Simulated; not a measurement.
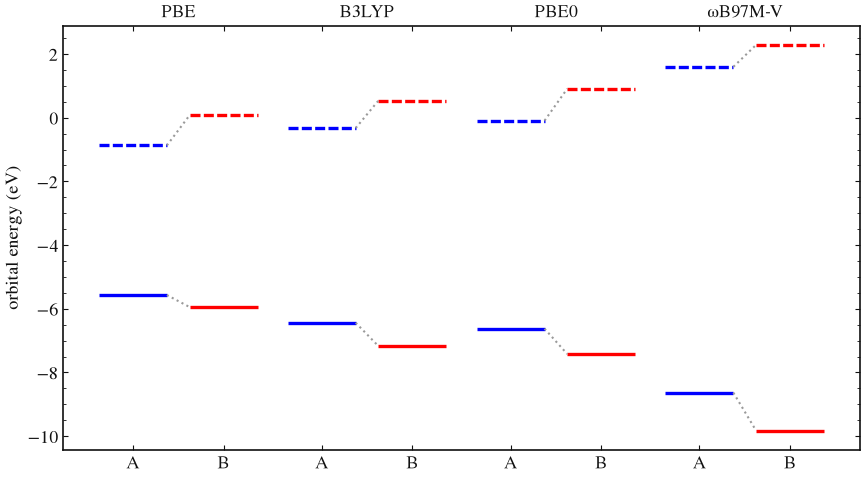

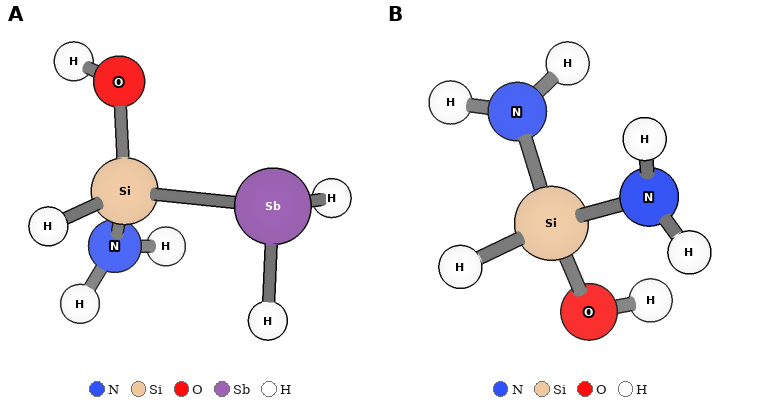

One change: A, SiSbNH₆O (SMILES N[Si@H](O)[SbH2]), becomes B, SiN₂H₆O (SMILES N[SiH](N)O). SbH₂ on Si is replaced by NH₂. HOMO (solid) and LUMO (dashed) computed in def2-TZVPP at PBE0-D4/def2-TZVP geometries, both minima by their frequencies, gas phase. Empty levels above zero depend strongly on the basis.

**What does the change do to HOMO and LUMO?**

PBE: the HOMO falls by 0.38 eV, the LUMO rises by 0.95 eV, and the separation goes from 4.70 to 6.02 eV. B3LYP: the HOMO falls by 0.73 eV, the LUMO rises by 0.86 eV, and the separation goes from 6.12 to 7.71 eV. PBE0: the HOMO falls by 0.79 eV, the LUMO rises by 1.00 eV, and the separation goes from 6.53 to 8.33 eV. ωB97M-V: the HOMO falls by 1.19 eV, the LUMO rises by 0.69 eV, and the separation goes from 10.23 to 12.11 eV.

**Do the functionals agree on the effect?**

They agree on the direction for both levels; the HOMO shift lies between −1.19 and −0.38 eV and the LUMO shift between 0.69 and 1.00 eV, while the separations themselves differ by up to 6.1 eV between functionals.

Caveats: core potentials past krypton; spin-orbit coupling is left out, and with Sb it can shift these values.
